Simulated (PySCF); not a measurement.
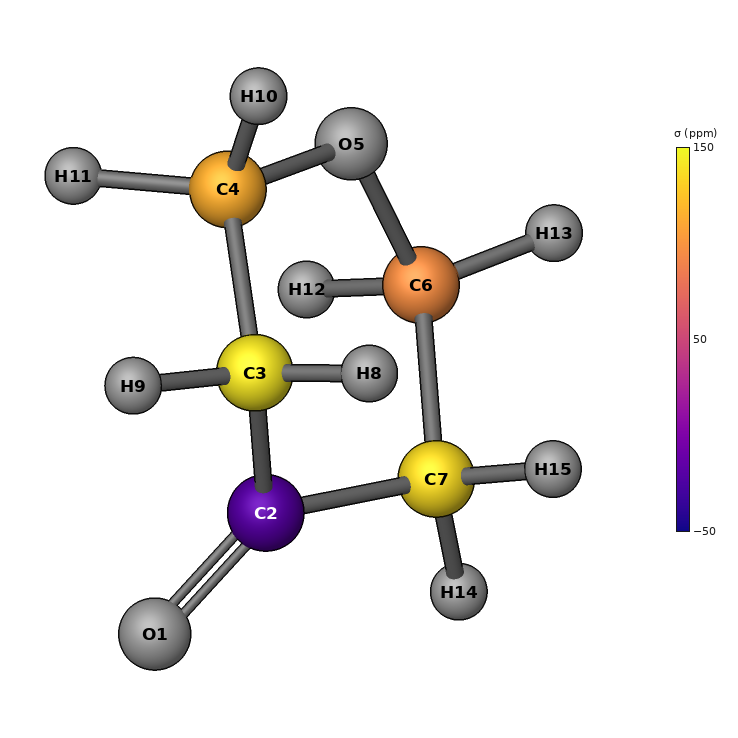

Atoms are coloured by their isotropic NMR shieldings (C only, the others grey). Geometry: a frame of a GFN2-xTB molecular-dynamics simulation, not a minimum. Properties computed with GIAO PBE0/pcSseg-1 NMR shielding, non-relativistic, gas phase (PySCF 2.14.0).

Give the isotropic NMR shieldings of the C atoms atom by atom.

```tsv
atom	σ (ppm)
C2	−19.3
C3	141.8
C4	114.4
C6	96.1
C7	136.5
```

Timing: the PBE0/pcSseg-1 NMR shielding run behind this (15 atoms in its input) took 52 s of wall time on one thread (processor not recorded).
